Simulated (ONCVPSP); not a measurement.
# Fluorine: generating and testing an ONCV potential

Do these settings give a usable potential? It is generated, then checked for transferability, scattering, ghosts and hardness.

Method: ONCVPSP 4.0.1.1 (patched build), LDA (Perdew-Wang 92), scalar-relativistic.

## 1. The design

Typed settings, in words:

```json
{
 "element": "fluorine (F, Z = 9)",
 "type": "optimised norm-conserving Vanderbilt (ONCV)",
 "frozen core": "[He]",
 "valence charge": "7",
 "reference configuration": "2s2 2p5",
 "partial waves": "2s: rc 0.85 bohr, ncon 3, nbas 6, qcut 9.7 1/bohr, 2 projectors, debl 3 Ha; 2p: rc 1.45 bohr, ncon 4, nbas 8, qcut 9 1/bohr, 2 projectors, debl 1.5 Ha; d scattering state at 0.21 Ha: rc 1.15 bohr, ncon 3, nbas 7, qcut 7.1 1/bohr, 1 projector",
 "local potential": "polynomial inside 0.70 bohr (lpopt 5, dvloc0 3 Ha)",
 "core correction": "not asked for"
}
```

## 2. Generation

F.dat reads:

```
# ATOM AND REFERENCE CONFIGURATION
# atsym  z   nc   nv     iexc    psfile
  F 9.00    1    2  -001012      upf
#
#   n    l    f
    1    0    2.00
    2    0    2.00
    2    1    5.00
#
# PSEUDOPOTENTIAL AND OPTIMIZATION
# lmax
    2
#
#   l,   rc,      ep,       ncon, nbas, qcut
    0    0.85    0.00    3    6    9.70
    1    1.45    0.00    4    8    9.00
    2    1.15    0.21    3    7    7.10
#
# LOCAL POTENTIAL
# lloc, lpopt,  rc(5),   dvloc0
    4    5    0.70    3.00
#
# VANDERBILT-KLEINMAN-BYLANDER PROJECTORs
# l, nproj, debl
    0    2    3.00
    1    2    1.50
    2    1    2.20
#
# MODEL CORE CHARGE
# icmod, fcfact, rcfact
    0    0.00    0.00
#
# LOG DERIVATIVE ANALYSIS
# epsh1, epsh2, depsh
   -3.00    5.00    0.02
#
# OUTPUT GRID
# rlmax, drl
    6.00    0.01
#
# TEST CONFIGURATIONS
# ncnf
    4
# nvcnf
#   n    l    f
    2
    2    0    2.00
    2    1    4.00
#
    2
    2    0    2.00
    2    1    3.00
#
    2
    2    0    2.00
    2    1    2.00
#
    2
    2    0    2.00
    2    1    4.50
#
```

Command:

```bash
$ oncvpsp.x < F.dat > F.out
```

Output in F.out (without the consistency checks and plot data):

```text
ONCVPSP  (Optimized Norm-Conservinng Vanderbilt PSeudopotential)
scalar-relativistic version 4.0.1.1, modified

#   n    l    f        energy (Ha)
    1    0    2.00    -2.4215805E+01
    2    0    2.00    -1.0895829E+00
    2    1    5.00    -4.1509348E-01

Reference configufation results
  iterations    19
  all-electron total energy (Ha)   -9.91888721D+01

Begin loop to  construct optimized pseudo wave functions
and semi-local pseudopoentials for all angular momenta

   Wellstate for l =  0  n =  4
     eigenvalue =   1.9104
     asymptotic potential =   2.4104
     half-point radius =  3.2859

Calculating optimized projector #   1

 for l=   0

    Fraction of norm inside rc  0.425368
    Optimizing pswf for qcut=   9.72 a_B^-1,  ecut=  47.24 Ha
    Residual kinetic energy error=  2.40D-04 Ha

    Energy error per electron        Cutoff
         Ha          eV             Ha
         0.01000     0.27211       28.38
         0.00100     0.02721       40.19
         0.00010     0.00272       76.57

Calculating optimized projector #   2

 for l=   0

    Fraction of norm inside rc  0.051452
    Optimizing pswf for qcut=   9.72 a_B^-1,  ecut=  47.24 Ha
    Residual kinetic energy error=  9.53D-05 Ha

    Energy error per electron        Cutoff
         Ha          eV             Ha
         0.01000     0.27211       20.54
         0.00100     0.02721       36.01
         0.00010     0.00272       47.08
         0.00001     0.00027       87.93

   Wellstate for l =  1  n =  4
     eigenvalue =   1.0849
     asymptotic potential =   1.5849
     half-point radius =  4.9041

Calculating optimized projector #   1

 for l=   1

    Fraction of norm inside rc  0.766980
    Optimizing pswf for qcut=   8.99 a_B^-1,  ecut=  40.44 Ha
    Residual kinetic energy error=  1.02D-05 Ha

    Energy error per electron        Cutoff
         Ha          eV             Ha
         0.01000     0.27211       24.93
         0.00100     0.02721       31.19
         0.00010     0.00272       35.96
         0.00001     0.00027       40.83

Calculating optimized projector #   2

 for l=   1

    Fraction of norm inside rc  0.067274
    Optimizing pswf for qcut=   8.99 a_B^-1,  ecut=  40.44 Ha
    Residual kinetic energy error=  1.33D-05 Ha

    Energy error per electron        Cutoff
         Ha          eV             Ha
         0.01000     0.27211       22.23
         0.00100     0.02721       30.02
         0.00010     0.00272       35.95
         0.00001     0.00027       42.51

   Wellstate for l =  2  n =  3
     eigenvalue =   0.2100
     asymptotic potential =   0.7100
     half-point radius = 11.0898

Calculating optimized projector #   1

 for l=   2

    Fraction of norm inside rc  0.000416
    Optimizing pswf for qcut=   7.10 a_B^-1,  ecut=  25.19 Ha
    Residual kinetic energy error=  7.13D-07 Ha

    Energy error per electron        Cutoff
         Ha          eV             Ha
         0.01000     0.27211        0.53
         0.00100     0.02721        1.68
         0.00010     0.00272        6.58
         0.00001     0.00027       15.30

Construct Vanderbilt / Kleinmman-Bylander projectors

B matrix Hermiticity error, ll=   0
   1   2   -1.8088E-04

  Orthonormal projector coefficients  1.2781E+01  1.8296E+00

B matrix Hermiticity error, ll=   1
   1   2   -6.2958E-05

  Orthonormal projector coefficients -3.4611E+00 -1.2503E+00

Pseudoatom total energy  -23.670796

Diagnostic tests using Vanderbilt-Kleinman-Bylander pseudopotentials
  1 or more projectors used as specified by nproj input data

   l    rcore       rmatch      e in        delta e   norm test  slope test

   0   0.8532584   0.8791652  -1.0895829   0.0000306   1.0000764   1.0002959
   0   0.8532584   0.8791652   1.9104171   0.0000941   1.0002608   1.0002608

   1   1.4531180   1.4972378  -0.4150935  -0.0000030   1.0000484   1.0000573
   1   1.4531180   1.4972378   1.0849065   0.0000057   1.0001207   1.0001207

   2   1.1507464   1.1856856   0.2100000  -0.0001904   1.0000112   1.0000112

 Testing for bound ghosts
   n   l    E NL Schr. Eq   E Basis Diag.   E Cutoff

   1   0       -1.089552       -1.056307    172.02

   2   1       -0.415096       -0.412814    143.19

 Testing for highly-localized positive-energy ghosts
       l    <radius>/rc     E Basis Diag.   E Cutoff

Test configuration 0

   n   l     f        eae           eps        diff
   1   0  2.0000  -24.21580463
   2   0  2.0000   -1.08958287   -1.08955226    3.06D-05
   2   1  5.0000   -0.41509348   -0.41509644   -2.96D-06

    Total energies and differences
      AE_ref= -9.91888721D+01  AE_tst= -9.91888721D+01  dif=  0.00D+00
      PS_ref= -2.36707963D+01  PS_tst= -2.36707963D+01  dif=  1.07D-14
      PSP excitation error= -1.07D-14

Test configuration 1

   n   l     f        eae           eps        diff
   1   0  2.0000  -24.97733168
   2   0  2.0000   -1.73003278   -1.73018069   -1.48D-04
   2   1  4.0000   -1.04586209   -1.04130483    4.56D-03

    Total energies and differences
      AE_ref= -9.91888721D+01  AE_tst= -9.84701333D+01  dif=  7.19D-01
      PS_ref= -2.36707963D+01  PS_tst= -2.29536860D+01  dif=  7.17D-01
      PSP excitation error=  1.63D-03

Test configuration 2

   n   l     f        eae           eps        diff
   1   0  2.0000  -25.93603064
   2   0  2.0000   -2.48476370   -2.48055941    4.20D-03
   2   1  3.0000   -1.80514109   -1.78565273    1.95D-02

    Total energies and differences
      AE_ref= -9.91888721D+01  AE_tst= -9.70546157D+01  dif=  2.13D+00
      PS_ref= -2.36707963D+01  PS_tst= -2.15489898D+01  dif=  2.12D+00
      PSP excitation error=  1.24D-02

Test configuration 3

   n   l     f        eae           eps        diff
   1   0  2.0000  -27.07676834
   2   0  2.0000   -3.33555757   -3.31827826    1.73D-02
   2   1  2.0000   -2.67718527   -2.62574489    5.14D-02

    Total energies and differences
      AE_ref= -9.91888721D+01  AE_tst= -9.48224572D+01  dif=  4.37D+00
      PS_ref= -2.36707963D+01  PS_tst= -1.93505051D+01  dif=  4.32D+00
      PSP excitation error=  4.61D-02

Test configuration 4

   n   l     f        eae           eps        diff
   1   0  2.0000  -24.57046056
   2   0  2.0000   -1.39382408   -1.39420654   -3.82D-04
   2   1  4.5000   -0.71295680   -0.71158276    1.37D-03

    Total energies and differences
      AE_ref= -9.91888721D+01  AE_tst= -9.89084297D+01  dif=  2.80D-01
      PS_ref= -2.36707963D+01  PS_tst= -2.33906163D+01  dif=  2.80D-01
      PSP excitation error=  2.62D-04
```

Run time: 1.7 s. Hardware: 1 thread of Intel Xeon 6975P-C, shared host.

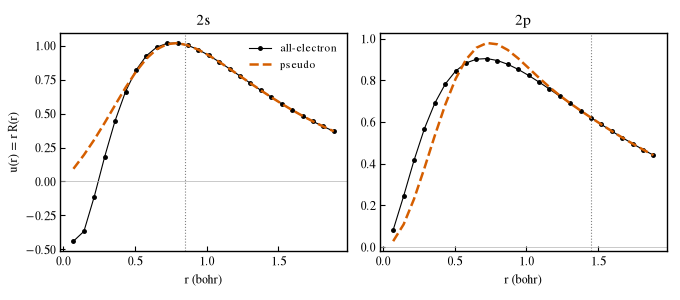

All-electron and pseudo partial waves (2s, 2p), with the matching radii dotted. The curves join 26 sampled radii.

## 3. The configuration tests of the same run

Energies count from the reference configuration 2s2 2p5; the error is all-electron less pseudo.

```tsv
valence configuration	charge	ΔE all-electron (eV)	error AE − PS (meV)
2s2 2p4	+1	19.558	+44
2s2 2p3	+2	58.075	+337
2s2 2p2	+3	118.816	+1254
2s2 2p4.5	+0.5	7.631	+7.1
```

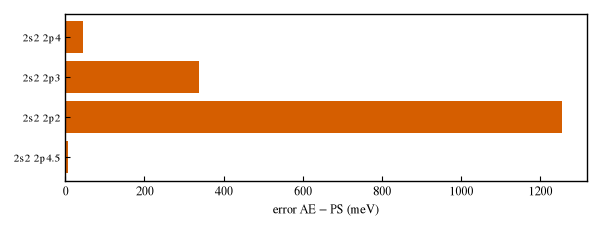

Error of the potential in each test configuration.

## 4. Scattering by logarithmic derivatives

Taken from the files of the generation run. The phase is arctan(r·R′/R) of the radial function R, unwrapped, with energies in Ha. A pole is an energy at which the radial function vanishes at the test radius. The pseudo phase is shifted by a multiple of π to meet the all-electron one at the reference energy. Levels narrower than the energy grid can be missing from the poles. The last column is the largest difference on the grid between −0.5 and +0.5 Ha.

```tsv
channel	radius (bohr)	reference (Ha)	poles AE	poles PS	window around the reference with phases within 0.05 rad (Ha)	largest difference near zero (rad)
s	0.86	-1.09	none	none	the whole range	0.000
p	1.47	-0.42	0.27	0.27	the whole range	0.000
d	1.16	0.21	none	none	the whole range	0.000
```

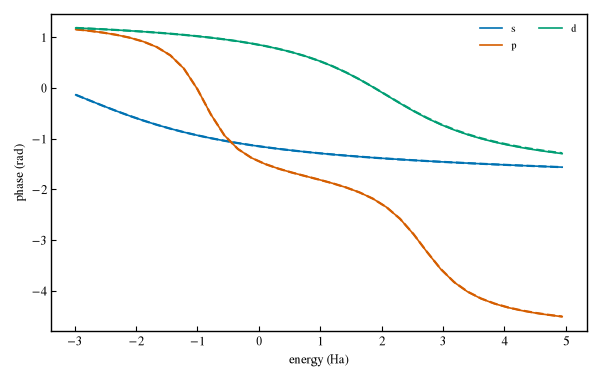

Phases by channel: all-electron solid, pseudo dashed.

## 5. Plane-wave cutoff and ghosts

From the same output: the cutoffs (Ha) at which the residual kinetic energy of the hardest occupied pseudo-wave falls to 1 and 0.1 mHa per electron are 40 Ha and 77 Ha.

The program's own ghost test: no bound ghost flagged; no localised positive-energy state flagged.

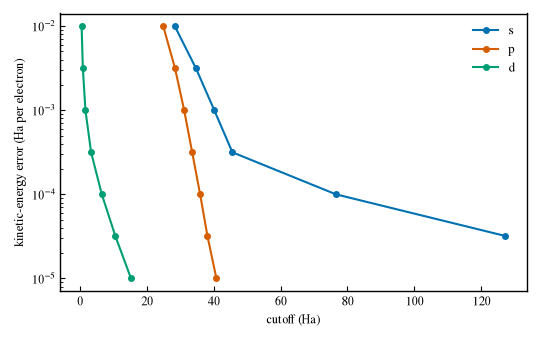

Convergence profile of the first projector's wave in each channel.

## 6. What came out

| quantity | value |
| --- | --- |
| cutoffs for 1 and 0.1 mHa per electron, occupied waves | 40 Ha and 77 Ha |
| bound ghosts | none found |
| GHOST(+) flags | none at low energy |
| largest test error (AE − PS) | +1254 meV, for 2s2 2p2 |
| largest phase difference near zero energy, channels read | 0.000 rad |

**Reading.** By total energies transferability is poor: the largest error is 1254 meV on 118.8 eV, for 2s2 2p2. That test lies far up in energy; among those under 40 eV, nearer to bonding, the largest error is 44 meV. The potential is hard: the looser tolerance needs 40 Ha. At the looser tolerance the 2s wave is the slowest; 2p needs 31 Ha. No bound ghost shows below the valence levels. Near zero energy the phases of the channels with partial waves agree within 0.001 rad.
